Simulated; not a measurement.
# Calculations on H12SO8

**1. Relaxation**

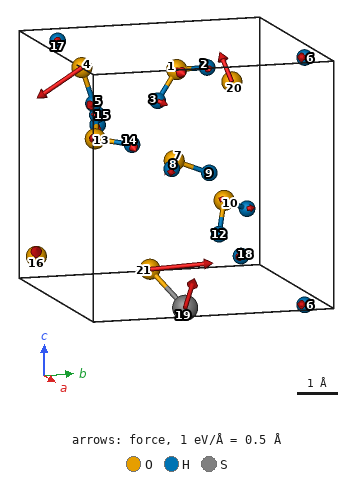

Starting geometry of an amorphous cell of composition H₁₂SO₈ with the computed forces as red arrows. A ball-and-stick model of the cell of the calculation, seen slightly off an axis.

The cell holds 6 H2O + 1 SO2. The run prepares the start of a later molecular dynamics calculation, from a guessed geometry.

Method: DFT PBE, scalar-relativistic, plane waves, PAW.

The input:
```yaml
crystal:
  lattice:
    - [6.333026, 0.0, 0.0]
    - [0.0, 6.333026, 0.0]
    - [0.0, 0.0, 6.333026]
  atoms:
    - { symbol: O, position: [0.2608789, 0.5743045, 0.858205] }
    - { symbol: H, position: [0.3824281, 0.6636809, 0.8832635] }
    - { symbol: H, position: [0.3058207, 0.4815536, 0.7452105] }
    - { symbol: O, position: [0.7565573, 0.0271842, 0.983918] }
    - { symbol: H, position: [0.7646749, 0.0729471, 0.8382124] }
    - { symbol: H, position: [0.8653378, -0.079722, 0.9952372] }
    - { symbol: O, position: [0.8517035, 0.3820493, 0.6054281] }
    - { symbol: H, position: [0.9946368, 0.3278439, 0.6007268] }
    - { symbol: H, position: [0.8641771, 0.5241218, 0.5502008] }
    - { symbol: O, position: [0.4676583, 0.7080775, 0.3585991] }
    - { symbol: H, position: [0.3891724, 0.8276709, 0.3044913] }
    - { symbol: H, position: [0.5510889, 0.6614901, 0.2391872] }
    - { symbol: O, position: [0.44453, 0.179193, 0.6325713] }
    - { symbol: H, position: [0.5282458, 0.3062164, 0.616856] }
    - { symbol: H, position: [0.3181827, 0.2268029, 0.7044039] }
    - { symbol: O, position: [0.1350852, 0.0295828, 0.1104059] }
    - { symbol: H, position: [0.1684578, 0.1077893, -0.0167172] }
    - { symbol: H, position: [0.1215749, -0.1150036, 0.0624216] }
    - { symbol: S, position: [0.927788, 0.4041877, 0.0229295] }
    - { symbol: O, position: [0.8912029, 0.6095825, -0.0812158] }
    - { symbol: O, position: [0.7599525, 0.3091618, 0.1539755] }
basis:
  ecutwfc: 420.0
kpoints:
  mp_grid: { grid: [1, 1, 1] }
hamiltonian:
  xc: pbe
scf:
  occupations: { method: fermi_dirac, width: 0.02 }
  lower_state_search: "off"
relax:
  f_tol: 0.3
  max_steps: 15
  adjacent_minimum: "off"
```

Command:
```bash
dft run input.yaml --threads 1 --pin off --max-ram 3072MiB --backend cpu --events-out ev --progress --plain --runs-dir out
```

Question: What follows when this structure is relaxed?

Answer: It isn't relaxed: the largest force vector, on O21, is 3.23 eV/Å. The final displacements follow the starting forces only in part (cosine between the two patterns 0.37). The atom that moves furthest is H3 (1.47 Å along [1 3 −1]). By element the largest moves are H 1.47 Å, O 1.35 Å, S 1.20 Å. The cell stays as it was. Some distances before and after: O1–H3 0.969 → 1.016 Å, O4–H5 0.969 → 1.008 Å, O10–H11 0.969 → 0.999 Å, O16–H17 0.969 → 0.986 Å. Among the angles between lasting bonds that change: O20–S19–O21 119.8° → 113.0°, H5–O4–H6 104.0° → 107.8°, H17–O16–H18 104.0° → 101.0°. Over 14 geometry steps the energy falls by 4.576 eV per cell of the calculation. The largest force component goes from 3 to 0.29 eV/Å. The run took 26 s on 1 thread of Arm Neoverse V1 (shared host), peak memory 0.34 GiB.

Limits of the set-up: the periodic images lie only 6.3 Å apart, so the values are limited by the cell's size.

**2. Dynamics**

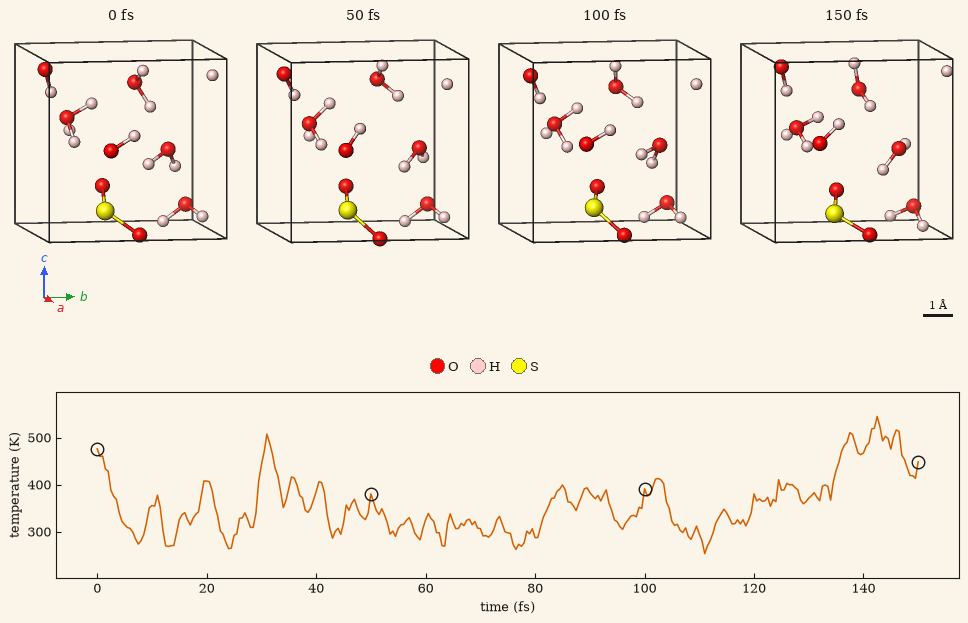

First-principles dynamics of a periodic cell with 6 H2O + 1 SO2 at 1.125 g/cm³, 150 fs long. Frames and the history of the run. A ball-and-stick model of the simulation cell, seen slightly off an axis.

Method: DFT PBE, scalar-relativistic, plane waves, PAW. Run with plane-wave cutoff 420 eV; k-point mesh 1 × 1 × 1; Fermi-Dirac smearing 0.02 eV; Langevin thermostat (NVT); set temperature 500 K; time step 0.5 fs; friction 0.02 per fs.

**What happens in this trajectory?**

Over the second half the temperature averages 374 K (spread ±66 K). The potential energy still changes at the end, so equilibrium isn't shown. The potential energy in the second half lies on average 43.8 meV per atom above the first frame. In the second half of the run the atoms are, in the root-mean-square, this far from where they began (common drift taken out): H 0.53 Å, O 0.42 Å, S 0.30 Å. The heavy atoms stay within a fraction of a molecule's size of their starting places; so short a run doesn't tell a liquid from a solid.

Limits of the set-up: the periodic images lie only 6.3 Å apart, so the values are limited by the cell's size.

Cost: 6.7 min on 1 thread of Arm Neoverse V1 (shared host), peak memory 0.34 GiB.

**3. Dynamics**

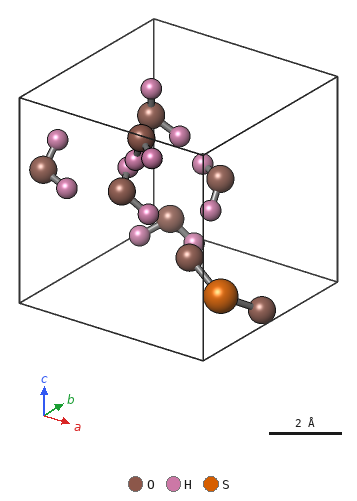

Starting frame of a dynamics run of a periodic cell with 6 H2O + 1 SO2 at 1.125 g/cm³. It starts from the last geometry of an earlier run, with fresh velocities. A ball-and-stick model of the simulation cell, seen from a free direction.

Computed with DFT PBE, scalar-relativistic, plane waves, PAW.

The input:
```yaml
crystal:
  lattice:
    - [6.333026, 0.0, 0.0]
    - [0.0, 6.333026, 0.0]
    - [0.0, 0.0, 6.333026]
  atoms:
    - { symbol: O, position: [0.29054028, 0.5734117, 0.77098125] }
    - { symbol: H, position: [0.31372758, 0.54272833, 0.91832808] }
    - { symbol: H, position: [0.41819441, 0.61212955, 0.68984717] }
    - { symbol: O, position: [0.60093336, 0.07585409, 0.93810316] }
    - { symbol: H, position: [0.53824919, 0.1178806, 0.79760798] }
    - { symbol: H, position: [0.72526701, -0.01455394, 0.90891164] }
    - { symbol: O, position: [0.95793527, 0.22504625, 0.54654515] }
    - { symbol: H, position: [1.10290461, 0.20280772, 0.50540734] }
    - { symbol: H, position: [0.95831016, 0.33129662, 0.65156254] }
    - { symbol: O, position: [0.53745416, 0.75087229, 0.46315295] }
    - { symbol: H, position: [0.39641449, 0.81208435, 0.47252979] }
    - { symbol: H, position: [0.55259543, 0.65822762, 0.34887022] }
    - { symbol: O, position: [0.40400969, 0.20011236, 0.57582084] }
    - { symbol: H, position: [0.52202196, 0.23691432, 0.48384596] }
    - { symbol: H, position: [0.3423217, 0.331547, 0.62578085] }
    - { symbol: O, position: [0.14908688, -0.0911793, 0.0989684] }
    - { symbol: H, position: [0.25608659, -0.06024241, -0.0006279] }
    - { symbol: H, position: [0.06666158, -0.20669671, 0.03853899] }
    - { symbol: S, position: [0.8493065, 0.32795823, 0.14208875] }
    - { symbol: O, position: [0.94095308, 0.50898821, 0.03055285] }
    - { symbol: O, position: [0.64142483, 0.37947605, 0.25145366] }
basis:
  ecutwfc: 420.0
kpoints:
  mp_grid: { grid: [1, 1, 1] }
hamiltonian:
  xc: pbe
scf:
  occupations: { method: fermi_dirac, width: 0.02 }
  lower_state_search: "off"
md:
  timestep: 0.5
  n_steps: 400
  ensemble: nvt_langevin
  temperature: 500.0
  initial_velocities: maxwell_boltzmann
  seed: 570928
  friction: 0.05
```

Command:
```bash
dft run input.yaml --threads 1 --pin off --max-ram 3072MiB --backend cpu --events-out ev --progress --plain --runs-dir out
```

Question: Predict how the run goes.

Answer: The mean temperature in the second half is 467 K (standard deviation 72 K). The potential energy in the second half lies on average 15.4 meV per atom above the first frame. In the second half of the run the atoms are, in the root-mean-square, this far from where they began (common drift taken out): H 0.70 Å, O 0.61 Å, S 0.18 Å. The heavy atoms stay within a fraction of a molecule's size of their starting places; so short a run doesn't tell a liquid from a solid.

Along the run (each row but the first and the last is the mean over the interval that it begins):

```tsv
time (fs)	potential energy (meV/atom)	T (K)
0.0	0.0	476
25.0	13.4	424
50.0	13.8	521
75.0	7.0	492
100.0	17.2	433
125.0	11.6	479
150.0	10.5	463
175.0	22.3	488
200.0	10.7	646
```

The paths of the atoms:

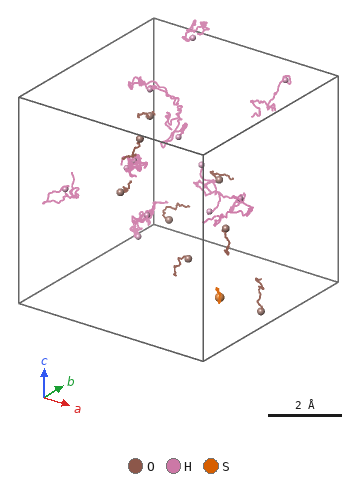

Limits of the set-up: the periodic images lie only 6.3 Å apart, so the values are limited by the cell's size.
